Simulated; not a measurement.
# Gaps and decay in SnSe2/CdBr2 stacks, part 2 of 6

Wanted: band edges and complex bands along the stacking of SnSe2/CdBr2. The crystals are SnSe2 1T layers and CdBr2 1T layers, on a common net of side 3.84 Å (+0.0 % and -4.0 % against typed lattice constants near PBE's). Layer spacings come from each crystal relaxed along the normal on that net, and the joins take the mean spacing. The stacks are then relaxed. The first steps treat the bulk crystals alone. r2SCAN has lattice constants of its own, so the true strain differs.

r2SCAN+D3(BJ) DFT, plane waves, PAW files (the session's first sound run).

So far, gap on path (eV): step 3 (the bulk crystal and its band edges, strain 0, crystal …) 0.890.

## 4. Relaxing along the normal, strain -0.04, crystal CdBr2 1T layers

This step: r2SCAN+D3(BJ) DFT, plane waves, PAW files.

System of this step: CdBr2. The structure is trigonal, space group P-3m1 (No. 164). The conventional cell has a = 3.840 Å, b = 3.840 Å, c = 6.270 Å, α = 90.00°, β = 90.00°, γ = 120.00°. Nearest to Br lie 3 Cd at 2.71 Å. Nearest to Cd lie 6 Br at 2.71 Å. Farther neighbours and most contacts between anions are not listed.

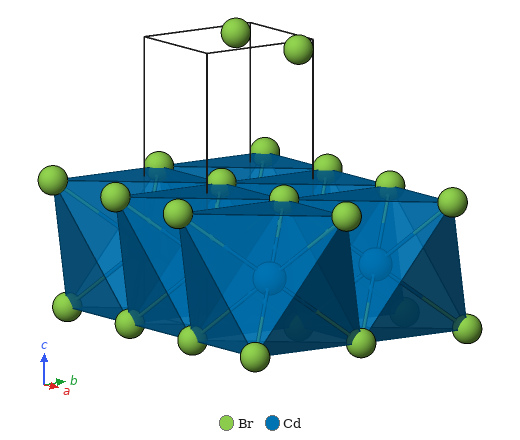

The cell of this step (bromine green, cadmium blue). Bonds to atoms that aren't drawn are left out. 2×1×1 cells are drawn. Some periodic images of atoms are drawn too.

The crystal is held to the common net and relaxed along the normal.

The input, input.yaml:

```yaml
crystal:
  lattice:
    - [3.84, 0.0, 0.0]
    - [-1.92, 3.3255375505, 0.0]
    - [0.0, 0.0, 6.27]
  atoms:
    - { symbol: Br, position: [0.3333333333, 0.6666666667, 0.0] }
    - { symbol: Cd, position: [0.0, 0.0, 0.2472089314] }
    - { symbol: Br, position: [0.6666666667, 0.3333333333, 0.4944178628] }
kpoints:
  mp_grid: { grid: [8, 8, 4] }
scf:
  occupations: { method: fixed }
  max_iter: 120
hamiltonian:
  xc: r2scan
  dispersion: d3bj
output: {}
relax:
  f_tol: 0.01
  max_steps: 40
  cell: { fix: [a, b, angles] }
```

Launch:

```console
$ dft run input.yaml --threads 4 --pin off --max-ram 10240MiB --backend cpu --events-out ev --progress --plain --runs-dir out
```

Numbers of over 12 decimals in the logs are rounded to 6 here.

The program printed:

```text
[...]
Crystal: 3 atoms, lattice volume = 80.068 Å³
Basis set: ecut = 500 eV, 1985 PW (Γ), exchange–correlation on 120×120×192 points (64 copies of the dense FFT grid, shifted against one another)
Bands: 21, of which v1, the nominal top of the filled ones, is band 17 counted from 1 (16 counted from 0)
Symmetry: 12 space group operations
[...]
k-points: 35 of 256
[...]
SCF iter   1: F=—  HF=-13857.356239 eV  |F-HF|=—  |Δ(HF+E_count)|=         —  Δρ=5.02e-3  dr2=2.17e-2  dr2_τ=2.07e-2  ethr=1.77e-3  ⟨swp⟩=5.3  Hψ=3007  notcnv=0  defer=70
[...]
SCF iter   6: F=-13857.371665 eV  HF=-13857.371665 eV  |F-HF|=1.29e-8  |Δ(HF+E_count)|=   3.14e-7  Δρ=6.64e-6  dr2=2.62e-8  dr2_τ=8.83e-9  ethr=2.94e-10  ⟨swp⟩=5.0  Hψ=2973  notcnv=0
SCF 1 converged in 6 iterations: F = -13857.371665 eV  dr2 = 2.62e-8
[...]
relax step   1: F+E_penalty+E_count = -13857.37166454 eV  Δ(F+E_penalty+E_count) = +0.000e0 eV  max|allowed force component| = 5.839e-1 eV/Å  Δτ_max = 0.0000 Å  P = +4.805 GPa  Ω = 80.068 Å³  fix = [a, b, alpha, beta, gamma]  reactions: a +5.246, b +5.246 GPa  (6 SCF iters, dr2 threshold 1.00e-7 eV, accepted)
Crystal: 3 atoms, lattice volume = 80.958 Å³
Basis set: ecut = 500 eV, 2033 PW (Γ), exchange–correlation on 120×120×192 points (64 copies of the dense FFT grid, shifted against one another)
[...]
SCF iter   7: F=-13857.314092 eV  HF=-13857.314092 eV  |F-HF|=1.19e-7  |Δ(HF+E_count)|=   8.14e-8  Δρ=1.41e-5  dr2=2.62e-7  dr2_τ=3.86e-9  ethr=8.82e-10  ⟨swp⟩=3.5  Hψ=3026  notcnv=0
SCF 2 converged in 7 iterations: F = -13857.314092 eV  dr2 = 2.62e-7
relax step   2: F+E_penalty+E_count = -13857.31409234 eV  Δ(F+E_penalty+E_count) = +5.757e-2 eV  max|allowed force component| = 8.574e-1 eV/Å  Δτ_max = 0.1804 Å  P = -0.539 GPa  Ω = 80.958 Å³  energy of the carried Pulay correction = -2.414e-4 eV  fix = [a, b, alpha, beta, gamma]  (7 SCF iters, dr2 threshold 3.00e-7 eV, rejected (line search))
Crystal: 3 atoms, lattice volume = 81.851 Å³
Basis set: ecut = 500 eV, 2057 PW (Γ), exchange–correlation on 120×120×192 points (64 copies of the dense FFT grid, shifted against one another)
[...]
SCF iter  10: F=-13857.422362 eV  HF=-13857.422362 eV  |F-HF|=7.28e-12  |Δ(HF+E_count)|=  4.91e-11  Δρ=3.52e-8  dr2=7.33e-13  dr2_τ=1.51e-13  ethr=1.00e-12  ⟨swp⟩=7.0  Hψ=3703  notcnv=0
SCF 3 converged in 10 iterations: F = -13857.422362 eV  dr2 = 7.33e-13
relax step   3: F+E_penalty+E_count = -13857.42236178 eV  Δ(F+E_penalty+E_count) = -5.070e-2 eV  max|allowed force component| = 1.215e-2 eV/Å  Δτ_max = 0.0490 Å  P = +1.999 GPa  Ω = 81.851 Å³  energy of the carried Pulay correction = -4.810e-4 eV  fix = [a, b, alpha, beta, gamma]  reactions: a +2.832, b +2.832 GPa  (10 SCF iters, accepted)
[...]
relax step   4: F+E_penalty+E_count = -13857.42339013 eV  Δ(F+E_penalty+E_count) = -1.028e-3 eV  max|allowed force component| = 6.775e-3 eV/Å  Δτ_max = 0.0130 Å  P = +1.831 GPa  Ω = 82.651 Å³  energy of the carried Pulay correction = -6.934e-4 eV  fix = [a, b, alpha, beta, gamma]  reactions: a +2.711, b +2.711 GPa  (5 SCF iters, dr2 threshold 2.76e-7 eV, accepted)
[...]
relax step   5: F+E_penalty+E_count = -13857.42342710 eV  Δ(F+E_penalty+E_count) = -3.698e-5 eV  max|allowed force component| = 7.447e-4 eV/Å  Δτ_max = 0.0054 Å  P = +1.793 GPa  Ω = 82.943 Å³  energy of the carried Pulay correction = -7.704e-4 eV  fix = [a, b, alpha, beta, gamma]  reactions: a +2.685, b +2.685 GPa  (6 SCF iters, dr2 threshold 1.25e-8 eV, accepted)
[...]
SCF iter   5: F=-13857.424341 eV  HF=-13857.424341 eV  |F-HF|=1.82e-11  |Δ(HF+E_count)|=  1.84e-10  Δρ=1.67e-7  dr2=1.88e-11  dr2_τ=3.57e-12  ethr=1.00e-12  ⟨swp⟩=7.1  Hψ=3995  notcnv=0
SCF 6 converged in 5 iterations: F = -13857.424341 eV  dr2 = 1.88e-11
relax step   6: F+E_penalty+E_count = -13857.42434109 eV  Δ(F+E_penalty+E_count) = -9.140e-4 eV  max|allowed force component| = 6.286e-4 eV/Å  Δτ_max = 0.0000 Å  P = +1.801 GPa  Ω = 82.943 Å³  fix = [a, b, alpha, beta, gamma]  reactions: a +2.690, b +2.690 GPa  stress off target by 2.35e-2 GPa on what of the cell is left free  SCF on the basis re-selected at this cell (its energy is not comparable with the rows above)  (5 SCF iters)
[...]
SCF converged after 5 iterations
Free energy (F): -13857.424341 eV
[...]
Internal energy: -13857.424341 eV  (E = F + TS)
E sigma→0 (E₀):  -13857.424341 eV
Fermi energy:    4.492404 eV
[...]
--- Forces (eV/Å), atoms counted from 1 ---
  atom   1  Br     0.00000000     0.00000000     0.00062863
  atom   2  Cd     0.00000000     0.00000000     0.00000000
  atom   3  Br    -0.00000000    -0.00000000    -0.00062863
  max |Σ_I F_I| component: 3.70e-17 eV/Å
--- Stress (GPa, compression-positive) ---
        2.689567       0.000000       0.000000
        0.000000       2.689567       0.000000
        0.000000       0.000000       0.023454
  P = ⅓ Tr σ = 1.8009 GPa (18.009 kbar)
--- Relaxed structure (5 steps of the walk, 4 accepted, 1 SCFs on fresh bases) ---
[...]
cell:  # Å, volume = 82.9430 Å³
    - [3.840000, 0, 0]
    - [-1.920000, 3.325538, 0]
    - [0, 0, 6.495111]
  atoms:
    - { symbol: Br, position: [0.333333, 0.666667, -0.0048957] }
    - { symbol: Cd, position: [0, 0, 0.247209] }
    - { symbol: Br, position: [0.666667, 0.333333, 0.499314] }
```

The job ended after 6.9 s (4 threads of Intel Xeon Platinum 8488C (Sapphire Rapids), shared host; peak memory 0.68 GiB; 24 s of CPU time).

The steps of the relaxation:

| step | energy less that of the first step (eV) | largest force component (eV/Å) | pressure (GPa) | volume (Å³) |
| --- | --- | --- | --- | --- |
| 1 | 0.0000 | 0.5839 | 4.80 | 80.07 |
| 2 | 0.0576 | 0.8574 | -0.54 | 80.96 |
| 3 | -0.0507 | 0.0122 | 2.00 | 81.85 |
| 4 | -0.0517 | 0.0068 | 1.83 | 82.65 |
| 5 | -0.0518 | 0.0007 | 1.79 | 82.94 |
| 6* | -0.0527 | 0.0006 | 1.80 | 82.94 |

Relaxation steps marked * repeat the geometry before them on a plane-wave basis chosen anew for their cell, so energy and pressure can jump there. Relaxation step 2 was tried and not accepted.

Forces are held to the 12 operations that the run works with; a distortion that breaks them can't arise in this run.

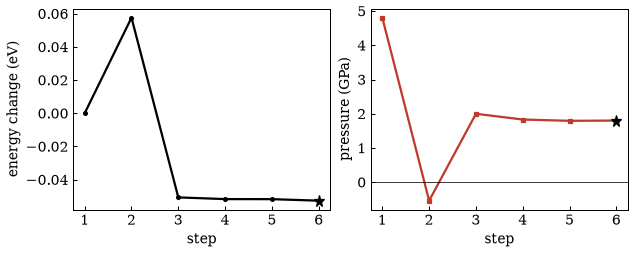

Energy and pressure along the relaxation. Stars mark steps on a basis chosen anew.

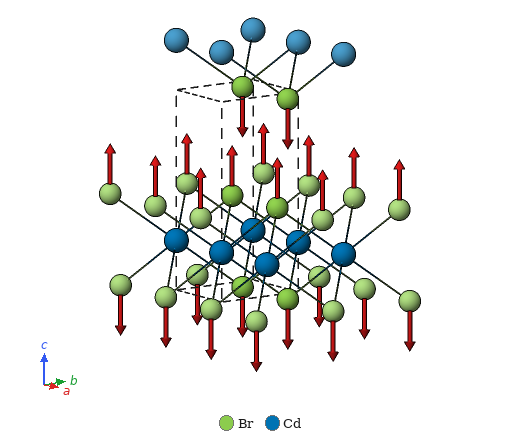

Displacements in the relaxation, exaggerated, measured against the changing cell; the longest in the cell stands for 0.03 Å. 2×1×1 cells are drawn. Some periodic images of atoms are drawn too.

| conventional cell, symmetrised | before | after | change |
| --- | --- | --- | --- |
| a (Å) | 3.840 | 3.840 | -0.0 % |
| b (Å) | 3.840 | 3.840 | -0.0 % |
| c (Å) | 6.270 | 6.495 | +3.6 % |
| volume (Å³/atom) | 26.69 | 27.65 | +3.6 % |

The atoms that moved most (Å, as changes of fractional coordinates times the final cell):

| atom | dx | dy | dz | length |
| --- | --- | --- | --- | --- |
| Br1 | 0.000 | 0.000 | -0.032 | 0.032 |
| Br3 | 0.000 | 0.000 | 0.032 | 0.032 |

Final coordinates:

```xyz
3
Lattice="3.8400 0.0000 0.0000 -1.9200 3.3255 0.0000 0.0000 0.0000 6.4951" Properties=species:S:1:pos:R:3 pbc="T T T"
Br    0.0000    2.2170   -0.0318
Cd    0.0000    0.0000    1.6056
Br    1.9200    1.1085    3.2431
```

Numbers from this step:

```
free energy  : -13857.4243 eV
Fermi energy : 4.492 eV
pressure     : 1.801 GPa
```

The relaxation ends with a largest force component of 6.3e-4 eV/Å.

## 5. The bulk crystal and its band edges, strain -0.04, crystal CdBr2 1T layers

This step: r2SCAN DFT, plane waves, PAW files.

The band edges of the next crystal.

The input, input.yaml:

```yaml
crystal:
  lattice:
    - [3.84, 0.0, 0.0]
    - [-1.92, 3.3255375505, 0.0]
    - [0.0, 0.0, 6.4951109715]
  atoms:
    - { symbol: Br, position: [0.3333333333, 0.6666666667, -0.0048957034] }
    - { symbol: Cd, position: [0.0, 0.0, 0.2472089314] }
    - { symbol: Br, position: [0.6666666667, 0.3333333333, 0.4993135662] }
kpoints:
  mp_grid: { grid: [8, 8, 4] }
  band_path: { path: [VBM, CBM], npoints: 24 }
scf:
  occupations: { method: fixed }
  max_iter: 120
hamiltonian:
  xc: r2scan
output:
  eigenvalues: true
checkpoint:
  write: CdBr2.run
  compress: false
  write_wavefunctions: false
```

The program printed:

```text
[...]
Crystal: 3 atoms, lattice volume = 82.943 Å³
Basis set: ecut = 500 eV, 2057 PW (Γ), exchange–correlation on 120×120×192 points (64 copies of the dense FFT grid, shifted against one another)
Bands: 21, of which v1, the nominal top of the filled ones, is band 17 counted from 1 (16 counted from 0)
Symmetry: 12 space group operations
[...]
k-points: 35 of 256
[...]
SCF iter   1: F=—  HF=-13857.005918 eV  |F-HF|=—  |Δ(HF+E_count)|=         —  Δρ=5.06e-3  dr2=2.64e-2  dr2_τ=2.00e-2  ethr=1.77e-3  ⟨swp⟩=5.3  Hψ=3009  notcnv=0  defer=70
[...]
SCF iter   6: F=-13857.016767 eV  HF=-13857.016767 eV  |F-HF|=6.41e-9  |Δ(HF+E_count)|=   6.12e-8  Δρ=3.59e-6  dr2=9.72e-9  dr2_τ=1.53e-9  ethr=2.94e-10  ⟨swp⟩=6.0  Hψ=2675  notcnv=0
SCF 1 converged in 6 iterations: F = -13857.016767 eV  dr2 = 9.72e-9
[...]
SCF converged after 6 iterations
Free energy (F): -13857.016767 eV
[...]
Internal energy: -13857.016767 eV  (E = F + TS)
E sigma→0 (E₀):  -13857.016767 eV
Fermi energy:    4.492416 eV
[...]
--- Band table (eV; the first three rows and the last of 35) ---
  k-point 0: bands = [... 13 lower, 4.0401, 4.0401, 4.3772, 4.3772, 8.0055, 10.6785, 13.7213, 13.7213]
  k-point 1: bands = [... 13 lower, 3.9844, 3.9844, 4.4410, 4.4410, 8.6220, 10.6761, 13.6345, 13.6345]
  k-point 2: bands = [... 13 lower, 3.9411, 3.9411, 4.4924, 4.4924, 9.2712, 10.6023, 13.5537, 13.5537]
  k-point 34: bands = [... 13 lower, 1.9892, 2.2868, 3.9736, 4.0731, 9.4644, 11.4763, 11.9551, 14.0983]
```

Elapsed: 2.9 s, on 4 threads; peak memory 0.6 GiB; 10 s of CPU time.

Numbers from this step:

| Property | Result |
| --- | --- |
| free energy | -13857.0168 eV |
| gap on the k-mesh | 3.513 eV |
| gap on path | 3.513 eV, by band count; negative where bands overlap |
| edge places on path | 0, 0.4837 1/A along the path |

Electronic bands along the path, in eV, zero at the Fermi level (highest filled level under fixed occupations); v1 is the highest filled band, c1 the lowest empty one:

| point | v4 | v3 | v2 | v1 | c1 | c2 |
| --- | --- | --- | --- | --- | --- | --- |
| VBM | -0.55 | -0.55 | 0.00 | 0.00 | 4.78 | 6.11 |
| CBM | -0.45 | -0.45 | -0.12 | -0.12 | 3.51 | 6.19 |

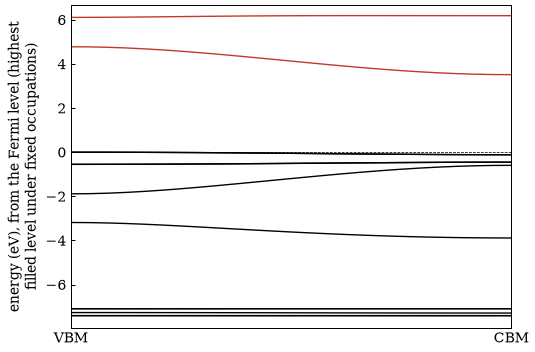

Electronic bands along the path; lines of filled and empty bands in two colours.

The searched edges give 3.51 eV, as on the mesh.

(Continued in part 3 of 6.)

[Logs are printed without paths, hosts, clocks, repeated set-up lines and the standing remarks that a program may print on its own settings, such as how far it seeks lower states.]

[Hosts, paths, dates, database ids (printed as entryN), source tags and the programs' standing remarks are cut or masked in the printed files.]
